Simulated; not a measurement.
C$_{32}$H$_{12}$ClCoF$_{4}$N$_{8}$ (CoCl tetrafluorophthalocyanine) (quintet)

C$_{32}$H$_{12}$ClCoF$_{4}$N$_{8}$ (CoCl tetrafluorophthalocyanine) (quintet), 58 atoms.

Geometry: PBE-D4/def2-SVP.

These are results of UKS PBE0-D4/def2-SVP, not measurements.

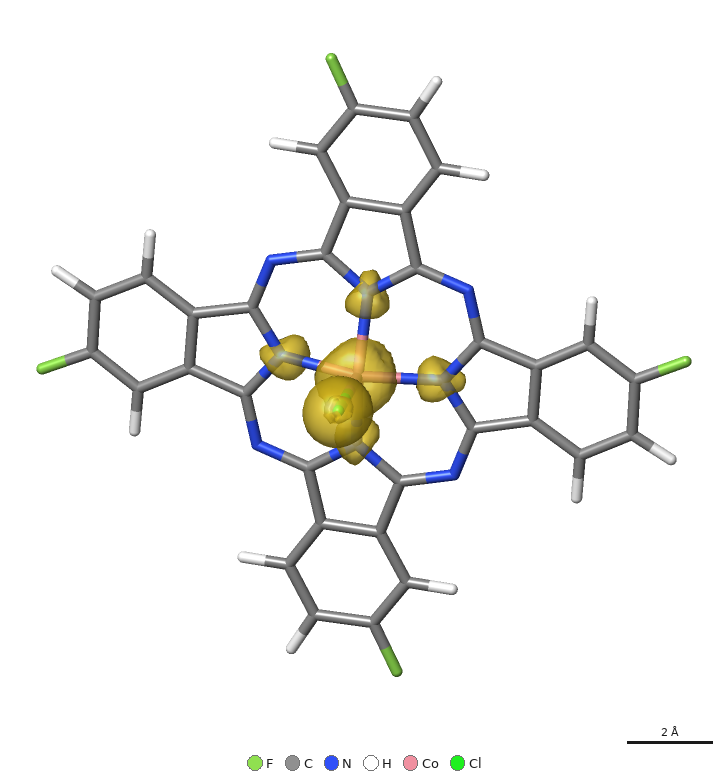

Figure 1. Isosurface of the spin density at +0.05 e/Å³ (yellow), seen at a tilt.

> Describe the spin distribution.

The unpaired spin (4 electrons) lies mostly on Co57 (about 2.9), Cl58 (about 0.4), N15 (about 0.1), N11 (about 0.1), N23 (about 0.1) and N19 (about 0.1), in electrons by Hirshfeld's partition.

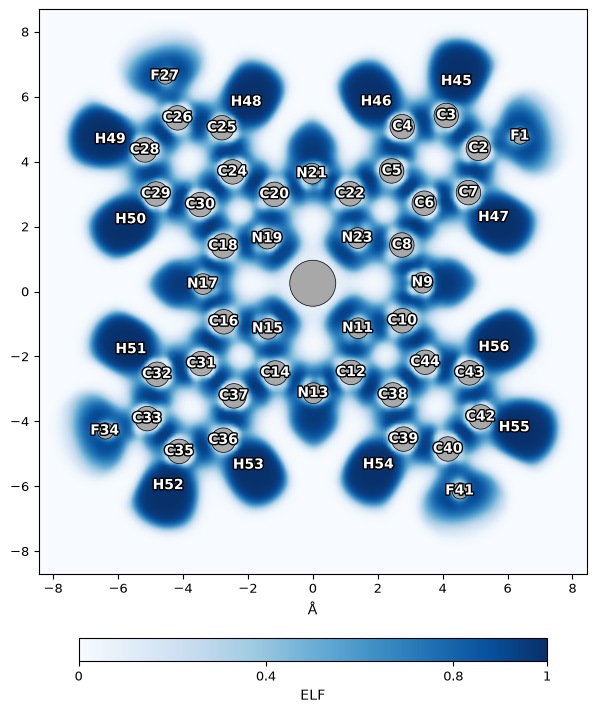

Figure 2. ELF on the plane of atoms C12, N13 and C14. Grey discs cover the atomic cores.

> Interpret the plot.

Atoms in the plane: F, C, N and H.
C–N (1.33 Å): the ELF peaks at about 0.90 between the atoms, as expected for a covalent bond.
C–F (1.34 Å): the ELF peaks at about 0.85 between the atoms, as expected for a shared but strongly polarised pair.
C–C (1.40 Å): the ELF peaks at about 0.95 between the atoms: localised, covalent bonding.
C–H (1.10 Å): the ELF climbs to about 1 towards the hydrogen, as it does in any bond to H; a covalent bond by its length.
C–N (1.38 Å): the ELF peaks at about 0.90 between the atoms; localised, covalent bonding.
The ELF also peaks beside F41, F34, N13, N17, N9, N21, F1 and F27, away from the bonds: non-bonding electrons, paired or unpaired.

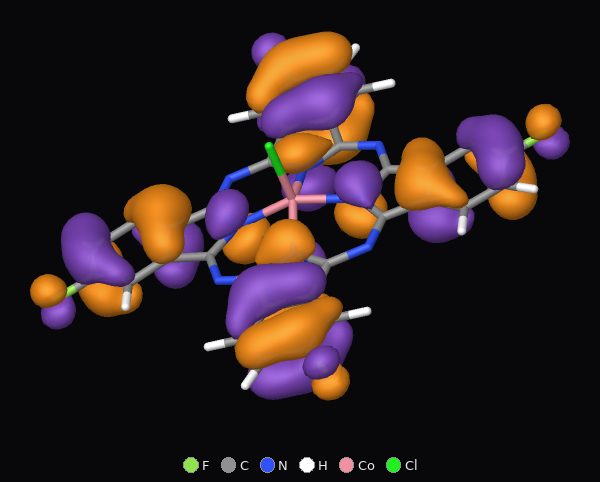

Figure 3. The HOMO−1 (β) at ±0.05 Å⁻³ᐟ² (orange and purple are the two phases), seen at an oblique angle.

> What is the character of this orbital?

No atom holds more than about 5 % of it (Hirshfeld); by element the shares are C 75 %, N 15 % and F 10 %. Its energy is −7.39 eV.

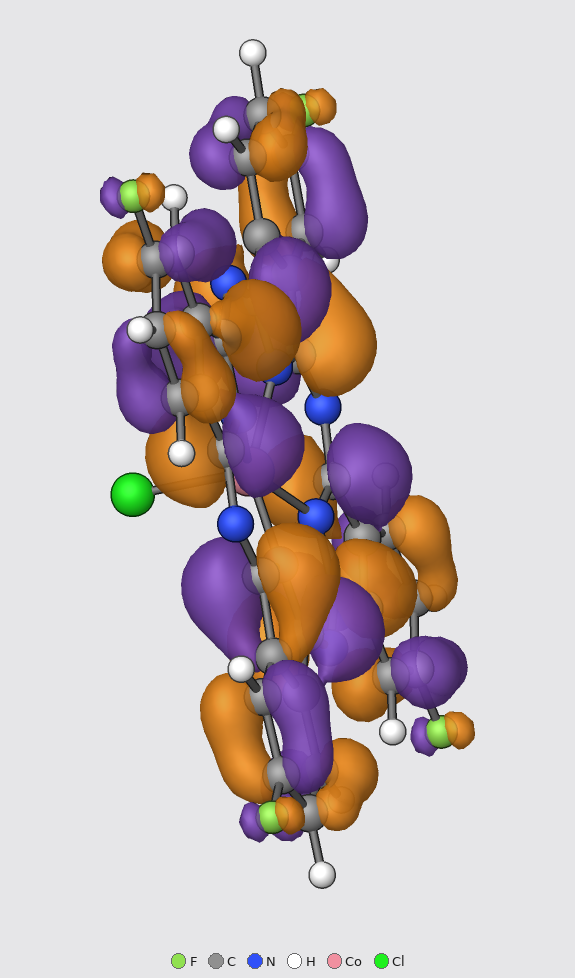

Figure 4. The HOMO (α) at ±0.06 Å⁻³ᐟ² (orange and purple are the two phases), seen at an oblique angle.

> Where does this orbital lie, and at what energy?

No atom holds more than about 10 % of it (Hirshfeld); by element the shares are C 85 % and N 10 %. Its energy is −5.72 eV.

Time and hardware: the PBE0-D4/def2-SVP single point behind this (58 atoms in its input) needed 41 s of wall time on one NVIDIA H100 GPU, with 4 threads of AMD EPYC 7R13. Command: `dft run in.yaml --threads 4 --pin off --events-out ev --progress --plain --max-ram 66560MiB --backend cuda --devices 0, --max-vram 37GiB`. The host and GPU were shared, so the time is rough. The program was a development build.
